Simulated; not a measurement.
# The HfSi2N4 monolayer under a gate

Wanted: Fermi level and gate voltage of the HfSi2N4 monolayer as it is charged.

Program: an electronic-structure code. Level of theory: plane-wave DFT, PBE-D3(BJ), built-in PAW, in the first sound run; inputs show where later runs differ. Results are calculated unless marked as measured.

## Step 1: Set-up

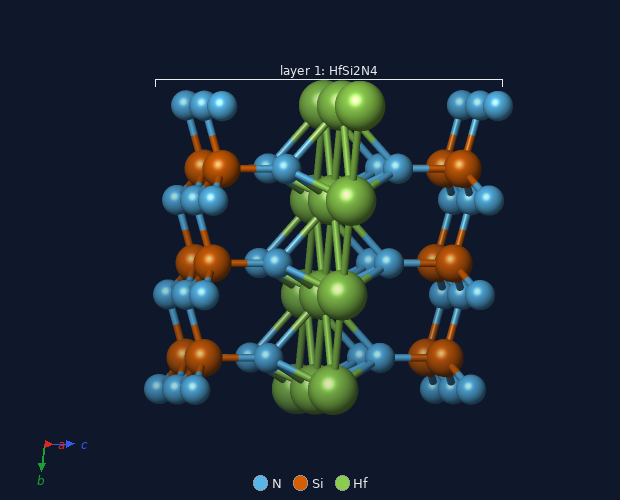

The starting structure, seen from the side, with the c axis across the page (nitrogen blue, silicon orange, hafnium green). 2×3×1 cells are drawn. Bonds to atoms that aren't drawn are left out. Some periodic images of atoms are drawn too.

The cell holds 7 atoms: 4 N, 2 Si and 1 Hf. Cell: a = 2.920 Å, b = 2.920 Å, c = 45.964 Å, α = 90.0°, β = 90.0°, γ = 120.0°. Vacuum lies along c.

Coordinates:

```cif
data_structure
_symmetry_space_group_name_H-M 'P 1'
_symmetry_Int_Tables_number 1
_cell_length_a 2.9200
_cell_length_b 2.9200
_cell_length_c 45.9642
_cell_angle_alpha 90.000
_cell_angle_beta 90.000
_cell_angle_gamma 120.000
_cell_volume 339.40
loop_
_atom_site_label
_atom_site_type_symbol
_atom_site_fract_x
_atom_site_fract_y
_atom_site_fract_z
_atom_site_occupancy
N1 N 0.00000 0.00000 0.41880 1
Si2 Si 0.33333 0.66667 0.42902 1
N3 N 0.33333 0.66667 0.46709 1
Hf4 Hf 0.00000 0.00000 0.50000 1
N5 N 0.33333 0.66667 0.53291 1
Si6 Si 0.33333 0.66667 0.57098 1
N7 N 0.00000 0.00000 0.58120 1
```

## Step 2: Relaxing the slab

The starting cell is a guess, so the in-plane lattice and the atoms are relaxed first, with the slab cut off from its images along the normal.

The input, input.yaml:

```yaml
crystal:
  lattice:
    - [2.92, 0.0, 0.0]
    - [-1.46, 2.5287941791, 0.0]
    - [0.0, 0.0, 45.9641524286]
  atoms:
    - { symbol: "N", position: [0.0, 0.0, 0.4188046332] }
    - { symbol: Si, position: [0.3333333333, 0.6666666667, 0.4290176418] }
    - { symbol: "N", position: [0.3333333333, 0.6666666667, 0.4670907903] }
    - { symbol: Hf, position: [0.0, 0.0, 0.5] }
    - { symbol: "N", position: [0.3333333333, 0.6666666667, 0.5329092097] }
    - { symbol: Si, position: [0.3333333333, 0.6666666667, 0.5709823582] }
    - { symbol: "N", position: [0.0, 0.0, 0.5811953668] }
  periodic: [true, true, false]
kpoints:
  mp_grid: { grid: [12, 12, 1] }
hamiltonian:
  xc: pbe
  dispersion: d3bj
scf:
  occupations: { method: fermi_dirac, width: 0.05 }
  convergence: { dr2_threshold: 1.0e-09 }
relax:
  f_tol: 0.004
  max_steps: 90
  cell: {}
output:
  write_potential: true
  write_density: true
  volumetric_format: npy
```

The run is started by

```
dft run input.yaml --threads 4 --pin off --max-ram 16384MiB --backend cpu --events-out ev --progress --plain --runs-dir out
```

Numbers of over 12 decimals in the logs are rounded to 6 here.

What it wrote:

```text
Warning: relax.cell: scf.convergence.dr2_threshold = 1e-9 eV is looser than the 2.2951074002e-10 eV advised for a relaxation that steers and ends on the stress (1e-10 eV for each atom of the cell: 7, times the square of relax.cell.stress_2d_tol = 0.05 N/m over 17.5 Å (the atoms' height at the walk's start and 5 Å past either face), 2.863e-2 GPa, over a crystal's default 0.05). What an SCF threshold leaves in a stress goes as its square root, and in the free energy as the threshold itself, and one threshold admits the most on a small cell: [figures from the program's tests cut] Set scf.convergence.dr2_threshold to 2.2951074002e-10 eV or tighter. [rest of the remark cut]
Engine: dft, x86_64-unknown-linux-gnu
Pseudopotentials: kind: paw
Pseudopotential: N, paw, valence charge 5, recommended cutoff 420 eV (normal), N.paw
Pseudopotential: Si, paw, valence charge 4, recommended cutoff 420 eV (normal), Si.paw
Pseudopotential: Hf, paw, valence charge 26, recommended cutoff 420 eV (normal), Hf.paw
Functional definition: PBE
  parameter kappa = 0.804
  parameter beta = 0.066725
  exchange = pbe_x(kappa = kappa, mu = beta*pi^2/3)
  correlation = pbe_c(beta = beta)
Crystal: 7 atoms, lattice volume = 339.403 Å³
Basis set: ecut = 420 eV, 6573 PW (Γ), exchange–correlation on 40×40×640 points (8 copies of the dense FFT grid, shifted against one another)
Bands: 34, of which v1, the nominal top of the filled ones, is band 27 counted from 1 (26 counted from 0)
Symmetry: 12 space group operations
Space group: P-6m2 (ITA 187), of the structure as read, at distance tolerance 7.0e-5 Å
k-points: 19 of 144 (time reversal used)
Non-local potential: N, projectors of the file, l = 0: 2, l = 1: 2, l = 2: 1
Non-local potential: Si, projectors of the file, l = 0: 2, l = 1: 2, l = 2: 2
Non-local potential: Hf, projectors of the file, l = 0: 3, l = 1: 2, l = 2: 2, l = 3: 3
PAW form: soft (Blöchl's): semilocal exchange-correlation on the pseudo side does not see the compensation charge
PAW one-centre angular grid: N, 110 points (default); XC on 64 Gauss nodes
PAW one-centre angular grid: Si, 110 points (default); XC on 64 Gauss nodes
PAW one-centre angular grid: Hf, 590 points (default); XC on 64 Gauss nodes
Initial density: superposition of atomic densities (neutral atoms: chi_scale 0, normalization atom), corrected by the library's trained network
Initial wavefunctions: pseudopotential atomic-orbital guess
Functional: x = pbe(κ = 0.804, μ = 0.219515), c = pbe(β = 0.066725)
SCF iter   1: F=—  HF=-18536.021564 eV  |F-HF|=—  |Δ(HF+E_count)|=         —  Δρ=5.53e-3  dr2=1.75e-1  ethr=1.77e-3  ⟨swp⟩=13.6  Hψ=5264  notcnv=0  defer=17
preconditioner: auto → LDOS  [insulator: Δε(μ)=0.238 eV  Ē_g=13.061 eV  σ=0.050 eV  W_gap=0.83  n_scr=28 (ndim 8)  ℏωp=13.7 eV  f_vac=0.763  D(μ)=0.17/eV (n_scr^D=4)  ε∞_Penn≈2.1  β→1.0]
SCF iter   2: F=—  HF=-18536.032777 eV  |F-HF|=—  |Δ(HF+E_count)|=   1.12e-2  Δρ=5.94e-3  dr2=2.65e-1  ethr=3.25e-4  ⟨swp⟩=5.0  Hψ=1746  notcnv=0  defer=30
SCF iter   3: F=—  HF=-18536.001303 eV  |F-HF|=—  |Δ(HF+E_count)|=   3.15e-2  Δρ=1.03e-3  dr2=7.51e-3  ethr=3.25e-4  ⟨swp⟩=3.9  Hψ=1170  notcnv=0  defer=31
SCF iter   4: F=—  HF=-18536.001977 eV  |F-HF|=—  |Δ(HF+E_count)|=   6.74e-4  Δρ=4.47e-4  dr2=7.64e-4  ethr=1.39e-5  ⟨swp⟩=3.5  Hψ=1634  notcnv=0  defer=30
SCF iter   5: F=—  HF=-18536.001805 eV  |F-HF|=—  |Δ(HF+E_count)|=   1.72e-4  Δρ=1.63e-4  dr2=8.02e-5  ethr=1.42e-6  ⟨swp⟩=3.3  Hψ=1494  notcnv=0  defer=30
SCF iter   6: F=—  HF=-18536.001708 eV  |F-HF|=—  |Δ(HF+E_count)|=   9.67e-5  Δρ=7.33e-5  dr2=3.08e-5  ethr=1.49e-7  ⟨swp⟩=3.7  Hψ=1592  notcnv=0  defer=30
SCF iter   7: F=—  HF=-18536.001699 eV  |F-HF|=—  |Δ(HF+E_count)|=   9.02e-6  Δρ=2.16e-5  dr2=1.69e-6  ethr=5.70e-8  ⟨swp⟩=3.4  Hψ=1417  notcnv=0  defer=30
SCF iter   8: F=—  HF=-18536.001757 eV  |F-HF|=—  |Δ(HF+E_count)|=   5.73e-5  Δρ=5.76e-6  dr2=6.95e-8  ethr=3.12e-9  ⟨swp⟩=3.9  Hψ=1604  notcnv=0  defer=30
SCF iter   9: F=—  HF=-18536.001757 eV  |F-HF|=—  |Δ(HF+E_count)|=   9.46e-8  Δρ=3.08e-6  dr2=1.75e-8  ethr=1.29e-10  ⟨swp⟩=3.7  Hψ=1656  notcnv=0  defer=30
SCF iter  10: F=—  HF=-18536.001757 eV  |F-HF|=—  |Δ(HF+E_count)|=   7.94e-8  Δρ=8.30e-7  dr2=1.05e-9  ethr=3.25e-11  ⟨swp⟩=3.3  Hψ=1414  notcnv=0  defer=30
SCF iter  11: F=-18536.001757 eV  HF=-18536.001757 eV  |F-HF|=1.24e-10  |Δ(HF+E_count)|=   1.44e-8  Δρ=2.21e-7  dr2=2.03e-10  ethr=1.85e-12  ⟨swp⟩=13.6  Hψ=6124  notcnv=0
SCF 1 converged in 11 iterations: F = -18536.001757 eV  dr2 = 2.03e-10
  greatest PAW one-centre occupation: 0.999 electrons in one spin orbital (limit 2), on the Hf atom at site 3 (counted from 0), in its partial waves of l = 0
relax step   1: F+E_penalty+E_count = -18536.00175680 eV  Δ(F+E_penalty+E_count) = +0.000e0 eV  max|allowed force component| = 3.976e0 eV/Å  Δτ_max = 0.0000 Å  P = +16.063 N/m  Ω = 339.403 Å³  fix = [c, alpha, beta]  reactions: c +0.000 N/m  (11 SCF iters, accepted)
Crystal: 7 atoms, lattice volume = 346.804 Å³
Basis set: ecut = 420 eV, 6657 PW (Γ), exchange–correlation on 40×40×640 points (8 copies of the dense FFT grid, shifted against one another)
Initial density: handed on by an earlier stage of this run
Initial wavefunctions: those handed on with the density
iter 1 solved again at ethr=2.42e-3 eV; its pass at ethr=3.10e-3 eV (dr2=1.30e0 eV) is discarded
SCF iter   1: F=—  HF=-18537.636511 eV  |F-HF|=—  |Δ(HF+E_count)|=         —  Δρ=1.69e-2  dr2=1.32e0  ethr=2.42e-3  ⟨swp⟩=2.4  Hψ=5209  notcnv=0  defer=1
preconditioner: auto → Resta (q_TF=auto, 2.001 Å⁻¹)  ε∞=2.0  [insulator: Δε(μ)=1.098 eV  Ē_g=13.458 eV  σ=0.050 eV  W_gap=1.00  n_scr=28 (ndim 8)  ℏωp=13.5 eV  f_vac=0.775  D(μ)=0.00/eV (n_scr^D=0)  ε∞_Penn≈2.0  vacuum switching on, ρ_ref=1.3e-2 e/Å³]
SCF iter   2: F=—  HF=-18537.384229 eV  |F-HF|=—  |Δ(HF+E_count)|=   2.52e-1  Δρ=7.06e-3  dr2=2.79e-1  ethr=2.42e-3  ⟨swp⟩=6.0  Hψ=2032  notcnv=0  defer=21
SCF iter   3: F=—  HF=-18537.341886 eV  |F-HF|=—  |Δ(HF+E_count)|=   4.23e-2  Δρ=4.54e-3  dr2=5.54e-2  ethr=5.17e-4  ⟨swp⟩=5.6  Hψ=1662  notcnv=0  defer=35
SCF iter   4: F=—  HF=-18537.338425 eV  |F-HF|=—  |Δ(HF+E_count)|=   3.46e-3  Δρ=2.20e-3  dr2=1.11e-2  ethr=1.03e-4  ⟨swp⟩=3.3  Hψ=1580  notcnv=0  defer=35
SCF iter   5: F=—  HF=-18537.337459 eV  |F-HF|=—  |Δ(HF+E_count)|=   9.66e-4  Δρ=6.38e-4  dr2=8.49e-4  ethr=2.06e-5  ⟨swp⟩=3.1  Hψ=1336  notcnv=0  defer=35
SCF iter   6: F=—  HF=-18537.337580 eV  |F-HF|=—  |Δ(HF+E_count)|=   1.21e-4  Δρ=1.90e-4  dr2=9.78e-5  ethr=1.57e-6  ⟨swp⟩=3.7  Hψ=1549  notcnv=0  defer=35
[...]
relax step   5: F+E_penalty+E_count = -18537.56260614 eV  Δ(F+E_penalty+E_count) = -1.990e-3 eV  max|allowed force component| = 3.249e-2 eV/Å  Δτ_max = 0.0051 Å  P = +0.031 N/m  Ω = 362.451 Å³  energy of the carried Pulay correction = -1.504e-2 eV  fix = [c, alpha, beta]  reactions: c +0.000 N/m  (8 SCF iters, accepted)
[...]
relax step   6: F+E_penalty+E_count = -18537.56263492 eV  Δ(F+E_penalty+E_count) = -2.878e-5 eV  max|allowed force component| = 8.249e-4 eV/Å  Δτ_max = 0.0012 Å  P = +0.002 N/m  Ω = 362.471 Å³  energy of the carried Pulay correction = -1.505e-2 eV  fix = [c, alpha, beta]  reactions: c +0.000 N/m  (6 SCF iters, accepted)
[...]
relax step   7: F+E_penalty+E_count = -18537.58632930 eV  Δ(F+E_penalty+E_count) = -2.369e-2 eV  max|allowed force component| = 9.928e-4 eV/Å  Δτ_max = 0.0000 Å  P = +0.573 N/m  Ω = 362.471 Å³  fix = [c, alpha, beta]  reactions: c +0.000 N/m  stress off target by 5.73e-1 N/m on what of the cell is left free  SCF on the basis re-selected at this cell (its energy is not comparable with the rows above)  (7 SCF iters)
[...]
relax step   8: F+E_penalty+E_count = -18537.58614694 eV  Δ(F+E_penalty+E_count) = +1.824e-4 eV  max|allowed force component| = 3.048e-3 eV/Å  Δτ_max = 0.0018 Å  P = +0.042 N/m  Ω = 363.139 Å³  energy of the carried Pulay correction = -4.574e-4 eV  fix = [c, alpha, beta]  reactions: c +0.000 N/m  (7 SCF iters, accepted)
iter 1 solved again at ethr=1.82e-7 eV; its pass at ethr=3.10e-3 eV (dr2=9.85e-5 eV) is discarded
SCF iter   1: F=—  HF=-18537.586389 eV  |F-HF|=—  |Δ(HF+E_count)|=         —  Δρ=6.12e-6  dr2=2.91e-8  ethr=1.82e-7  ⟨swp⟩=6.5  Hψ=8891  notcnv=0
eigensolver tolerance schedule: the retry pair's looser diagonalisation over-reported the residual by 3379.86 of it (diagonalisation noise at 0.25 of the residual, at the tolerance the schedule requests for it); recorded, not acted on — ethr = c·dr2/N_el stays at c = 1.0e-1
preconditioner: auto → Resta (q_TF=auto, 1.986 Å⁻¹)  ε∞=2.0  [insulator: Δε(μ)=1.580 eV  Ē_g=13.259 eV  σ=0.050 eV  W_gap=1.00  n_scr=28 (ndim 8)  ℏωp=13.2 eV  f_vac=0.775  D(μ)=0.00/eV (n_scr^D=0)  ε∞_Penn≈2.0  vacuum switching on, ρ_ref=1.3e-2 e/Å³]
SCF iter   2: F=—  HF=-18537.586559 eV  |F-HF|=—  |Δ(HF+E_count)|=   1.71e-4  Δρ=3.08e-6  dr2=1.33e-8  ethr=5.40e-11  ⟨swp⟩=6.4  Hψ=2817  notcnv=0
SCF iter   3: F=—  HF=-18537.586562 eV  |F-HF|=—  |Δ(HF+E_count)|=   3.10e-6  Δρ=1.77e-6  dr2=2.58e-9  ethr=2.47e-11  ⟨swp⟩=3.2  Hψ=1038  notcnv=0
iter 4 met the thresholds in force, and the SCF goes on: an eigenvalue changes by 1.86 meV, over its tolerance of 1.19 meV (output.eigenvalues, Limitations)
SCF iter   4: F=-18537.586565 eV  HF=-18537.586565 eV  |F-HF|=8.49e-7  |Δ(HF+E_count)|=   2.13e-6  Δρ=7.46e-7  dr2=7.23e-10  ethr=1.85e-12  ⟨swp⟩=23.0  Hψ=6985  notcnv=0
SCF iter   5: F=-18537.586565 eV  HF=-18537.586565 eV  |F-HF|=2.18e-8  |Δ(HF+E_count)|=   8.28e-7  Δρ=9.33e-8  dr2=2.50e-11  ethr=1.34e-12  ⟨swp⟩=13.2  Hψ=5684  notcnv=0
SCF 9 converged in 5 iterations: F = -18537.586565 eV  dr2 = 2.50e-11
relax step   9: F+E_penalty+E_count = -18537.58656536 eV  Δ(F+E_penalty+E_count) = -4.184e-4 eV  max|allowed force component| = 3.066e-3 eV/Å  Δτ_max = 0.0000 Å  P = +0.046 N/m  Ω = 363.139 Å³  fix = [c, alpha, beta]  reactions: c +0.000 N/m  stress off target by 4.62e-2 N/m on what of the cell is left free  SCF on the basis re-selected at this cell (its energy is not comparable with the rows above)  (5 SCF iters)
basis re-selected at this cell: Δ(F+E_penalty+E_count) = -4.184e-4 eV, ΔP = +0.004 N/m vs the last step (what re-selecting the basis moved, of the pressure what is left beyond the Pulay correction that the steps carried, after the strain that the cell walked since its last selection, with what the two solves' SCF thresholds leave and, on support functions, any second-order correction that the steps lacked; it is no m [...]
WARN: The output density's exchange-correlation potential varies sharply where the density is thin. Do not read a vacuum level from v_tot or v_xc, or from such a field of the output density. On a cell that repeats whose density bears no net charge and no dipole along the vacuum's axis use v_es (v_loc + v_h of the components); under efield.dipole_correction with no amplitude use v_es + v_field, which holds any externa [...]
SCF converged after 5 iterations
an eigenvalue changed by more than its tolerance at an iteration that met the thresholds in force, so the SCF went on 1 time: the last check found none over its tolerance
Free energy (F): -18537.586565 eV
Harris-Foulkes:  -18537.586565 eV  (|F-HF|=2.18e-8)
Internal energy: -18537.586565 eV  (E = F + TS)
E sigma→0 (E₀):  -18537.586565 eV
Entropy (-TS):   -0.000000 eV (-0.000 meV/atom)
Fermi energy:    -5.575572 eV
--- Per-component energies (eV) ---
  E_band       = -992.024074
  E_kinetic    = 1047.315662
  E_local      = -314396.304946  (includes V_loc(G=0)·N_el)
  E_nonlocal   = -1013.290531
  E_hartree    = 156353.538702
  E_xc         = -656.422462
  E_vxc        = -672.889983  (∫ρ·V_xc dr)
  E_paw        = -8465.194666  (= ΣΔE_a)
  E_vpaw       = 1336.068454  (= ΣTr[D̂ρ^β])
  E_aug_tail   = 0.000399  (compensation charges beyond the density's cutoff)
  E_ewald      = 148594.416828
  E_disp       = -1.645550  (pairwise vdW)
  E_smearing   = -0.000000  (= −TS)
  E_closure    = -0.000000  (closes the sum)
  Σ components = -18537.586565   (vs F -18537.586565, Δ=0.00e0)
--- Forces (eV/Å), atoms counted from 1 ---
  atom   1  N      0.00000000    -0.00000000    -0.00159506
  atom   2  Si     0.00000000     0.00000000    -0.00179339
  atom   3  N     -0.00000000    -0.00000000     0.00306576
  atom   4  Hf    -0.00000000    -0.00000000     0.00000000
  atom   5  N      0.00000000    -0.00000000    -0.00306576
  atom   6  Si     0.00000000     0.00000000     0.00179339
  atom   7  N      0.00000000    -0.00000000     0.00159506
  max |Σ_I F_I| component: 1.48e-16 eV/Å
--- 2D stress c σ (N/m, compression-positive) ---
        0.046167       0.000000       0.000000
        0.000000       0.046167       0.000000
        0.000000       0.000000       0.000000
  P = ½ c Tr σ = 0.0462 N/m
--- Band table (eV; the first three rows and the last of 19) ---
  k-point 0: bands = [... 23 lower, -8.4226, -7.3003, -7.1374, -7.1374, -3.7681, -2.1526, -1.7944, -0.8233, ... 3 higher]
  k-point 1: bands = [... 23 lower, -8.3070, -7.3796, -7.2539, -7.0982, -3.6811, -2.0270, -1.8983, -0.7535, ... 3 higher]
  k-point 2: bands = [... 23 lower, -7.9968, -7.6437, -7.5517, -7.1296, -3.9883, -1.8951, -1.5127, -0.5409, ... 3 higher]
  k-point 18: bands = [... 23 lower, -9.0731, -8.9300, -7.1284, -6.3156, -4.0299, -0.8768, -0.6691, 0.3588, ... 3 higher]
  the weakly bound empty levels are not read free of the cell's end (no_gap_told)
--- Relaxed structure (7 steps of the walk, 7 accepted, 2 SCFs on fresh bases) ---
  F+E_penalty+E_count = -18537.58656536 eV   max|allowed force component| = 3.066e-3 eV/Å   (the final SCF, on the basis selected at the relaxed cell)
  cell:  # Å, volume = 363.1391 Å³
    - [3.020380, 0.0, 0.0]
    - [-1.510190, 2.615726, 0.0]
    - [0.0, 0.0, 45.9641524286]
  atoms:
    - { symbol: N, position: [1.0573552618555e-17, -5.135725556199063e-17, 0.424494] }
    - { symbol: Si, position: [0.333333, 0.666667, 0.434941] }
    - { symbol: N, position: [0.333333, 0.666667, 0.472765] }
    - { symbol: Hf, position: [1.0573552618555e-17, -5.135725556199063e-17, 0.500000] }
    - { symbol: N, position: [0.333333, 0.666667, 0.527235] }
    - { symbol: Si, position: [0.333333, 0.666667, 0.565059] }
    - { symbol: N, position: [1.0573552618555e-17, -5.135725556199063e-17, 0.575506] }
```

Elapsed: 73 s, on 4 threads of Intel Xeon Platinum 8375C at 2.90GHz (Ice Lake), shared host; peak memory 0.87 GiB; 4.6 min of CPU time.

Relaxation path:

| step | energy less that of the first step (eV) | largest force component (eV/Å) | volume (Å³) |
| --- | --- | --- | --- |
| 1 | 0.0000 | 3.9761 | 339.40 |
| 2 | -1.3357 | 0.8767 | 346.80 |
| 3 | -1.5406 | 0.8484 | 360.60 |
| 4 | -1.5589 | 0.2543 | 362.47 |
| 5 | -1.5608 | 0.0325 | 362.45 |
| 6 | -1.5609 | 0.0008 | 362.47 |
| 7* | -1.5846 | 0.0010 | 362.47 |
| 8 | -1.5844 | 0.0030 | 363.14 |
| 9* | -1.5848 | 0.0031 | 363.14 |

Relaxation steps marked * repeat the geometry before them on a plane-wave basis chosen anew for their cell, so energy and pressure can jump there.

Forces are held to the 12 operations that the run works with; a distortion that breaks them can't arise in this run.

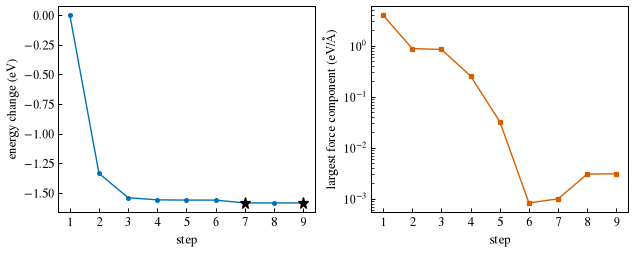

Energy and largest force along the relaxation. Stars mark steps on a basis chosen anew.

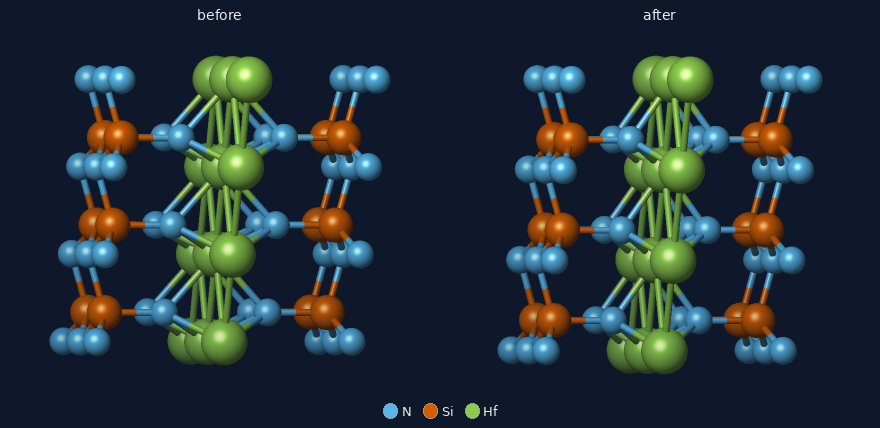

The structure before and after the relaxation, drawn at the same scale. Bonds to atoms that aren't drawn are left out.

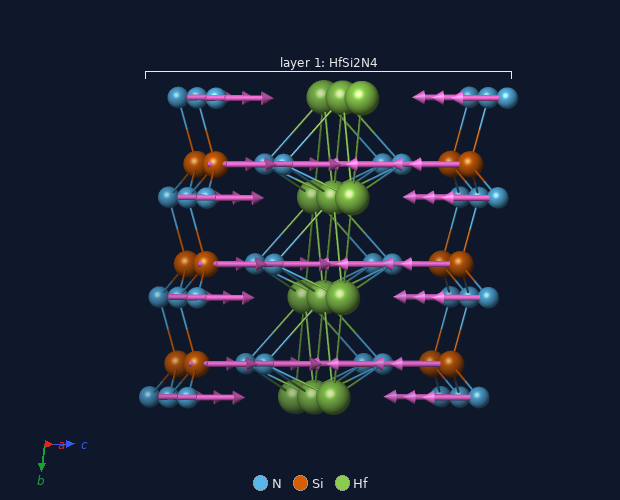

Displacements in the relaxation, exaggerated, measured against the changing cell; the longest in the cell stands for 0.27 Å. Bonds to atoms that aren't drawn are left out. 2×3×1 cells are drawn. Some periodic images of atoms are drawn too.

| cell as run | before | after | change |
| --- | --- | --- | --- |
| a (Å) | 2.920 | 3.020 | +3.4 % |
| b (Å) | 2.920 | 3.020 | +3.4 % |

The atoms that moved most (Å, along periodic axes as changes of fractional coordinates times the final cell, across vacuum about the mean position):

| atom | dx | dy | dz | length |
| --- | --- | --- | --- | --- |
| Si6 | 0.000 | 0.000 | -0.272 | 0.272 |
| Si2 | 0.000 | 0.000 | 0.272 | 0.272 |
| N7 | 0.000 | 0.000 | -0.262 | 0.262 |
| N1 | 0.000 | 0.000 | 0.262 | 0.262 |
| N5 | 0.000 | 0.000 | -0.261 | 0.261 |
| N3 | 0.000 | 0.000 | 0.261 | 0.261 |

Final coordinates:

```xyz
7
Lattice="3.0204 0.0000 0.0000 -1.5102 2.6157 0.0000 0.0000 0.0000 45.9642" Properties=species:S:1:pos:R:3
N     0.0000    0.0000   19.5115
Si    0.0000    1.7438   19.9917
N     0.0000    1.7438   21.7302
Hf    0.0000    0.0000   22.9821
N     0.0000    1.7438   24.2339
Si    0.0000    1.7438   25.9725
N     0.0000    0.0000   26.4526
```

The lattice constant a goes from 2.920 to 3.020 Å.

(Part 1 of 4 ends here.)

[Logs are printed without paths, hosts, clocks, repeated set-up lines and the standing remarks that a program may print on its own settings, such as how far it seeks lower states.]

[Hosts, paths, dates, database ids (printed as entryN), source tags and the programs' standing remarks are cut or masked in the printed files.]

[Maps of the electrostatic potential energy from the program leave out the sawtooth potential of an applied field or a dipole correction, so their vacuum need not be flat; planar profiles and work functions include it.]
